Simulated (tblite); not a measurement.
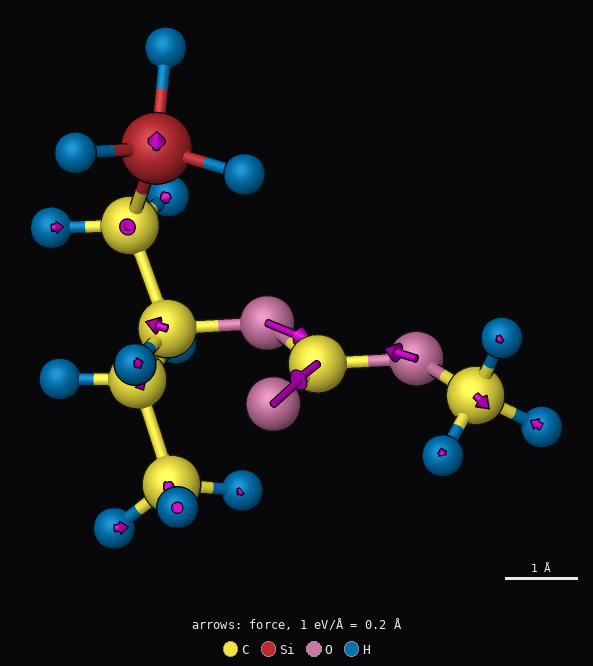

Starting geometry of C6H14O3Si with the computed forces as purple arrows. Style: ball-and-stick. Shown at a tilt.

Level of theory: tblite 0.8.0, GFN2-xTB geometry optimisation, gas phase. 

Question: What follows when this structure is relaxed?

Answer: It isn't relaxed: the largest force vector, on an O atom, is 4.85 eV/Å. The final displacements have little in common with the starting forces (cosine between the two patterns 0.12). After 191 geometry steps the energy has fallen by 100.9 kJ/mol. An H atom moves most after the best rigid fit: 1.31 Å. By element the largest moves are H 1.31 Å, Si 0.38 Å, O 0.36 Å, C 0.26 Å. Some distances before and after: C–O 1.412 → 1.323 Å, C–O 1.275 → 1.200 Å, C–Si 1.840 → 1.907 Å, C–O 1.393 → 1.440 Å. Among the angles between lasting bonds that change: O–C–O 116.9° → 108.5°, O–C–H 115.8° → 107.7°, C–O–C 123.5° → 115.5°. Among other motions, groups turn about C–C by about 35°, C–Si by about 30°, C–O by about 25°.

The GFN2-xTB geometry optimisation behind this (24 atoms in its input) took 2.3 s of wall time on one thread of Intel Xeon Platinum 8488C, with a peak memory of 0.18 GiB. The host was shared with other jobs, which can slow a run.
